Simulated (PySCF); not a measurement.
```xyz
21

C    -2.6211    0.8429    0.8902
C    -2.1249    0.7366   -0.5472
C    -0.7144    0.2684   -0.6952
C     0.1174   -0.0509    0.3056
C     1.4540   -0.4841   -0.0931
N     2.4178   -0.8461    0.8520
C     2.3301   -0.8678    2.2046
O     1.3830   -0.5760    2.8866
C     1.7110   -0.5169   -1.4152
Si    0.1844    0.0330   -2.3496
H    -2.5743   -0.1249    1.3833
H    -2.0139    1.5474    1.4533
H    -3.6529    1.1880    0.9044
H    -2.7720    0.0518   -1.1055
H    -2.2133    1.7129   -1.0356
H    -0.1245   -0.0113    1.3535
H     3.3001   -1.1275    0.4452
H     3.2894   -1.2061    2.6470
H     2.6672   -0.8229   -1.8062
H     0.3577    1.2824   -3.0929
H    -0.4097   -1.0120   -3.1856
```

Geometry: GFN2-xTB.

These are results of PBE0/pcSseg-1, SCF density, gas phase, non-relativistic (PySCF), not measurements.

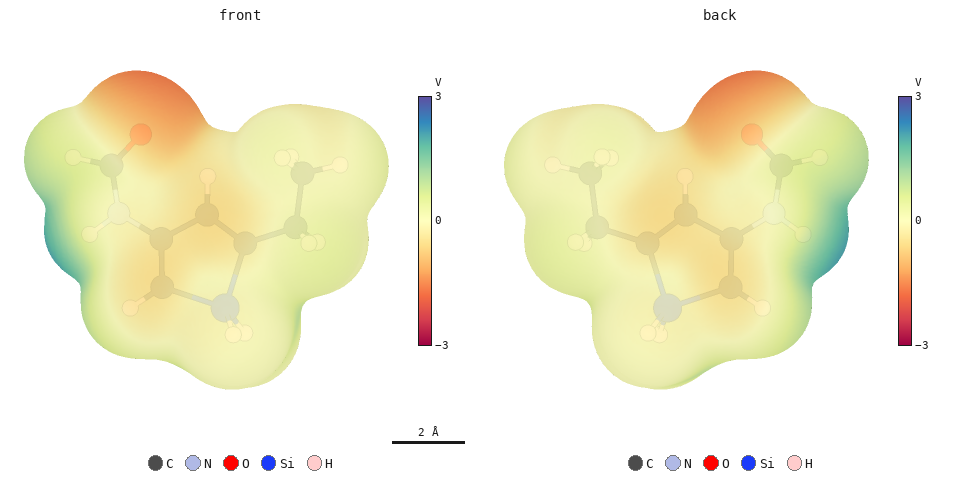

C7H11NOSi (SMILES CCC1=CC(NC=O)=C[SiH2]1). The molecular electrostatic potential painted on the density surface at 0.001 e/bohr³, seen from the front and from behind; red is negative and blue positive.

> Where is the surface potential most negative and most positive?

The most negative region (about −1.6 V, or −37 kcal/mol for a unit charge) lies over O8, the most positive (about +2.0 V, or +46 kcal/mol for a unit charge) over H17. O8 is a likely acceptor of a hydrogen bond.

> How polar is the molecule by this calculation?

Its dipole moment is 2.66 D.

Run time: the PBE0/pcSseg-1 NMR shielding run behind this (21 atoms in its input) took 2.1 min of wall time on one thread of Arm Neoverse N1, with a peak memory of 1.1 GiB. The host was shared, so the time is rough.
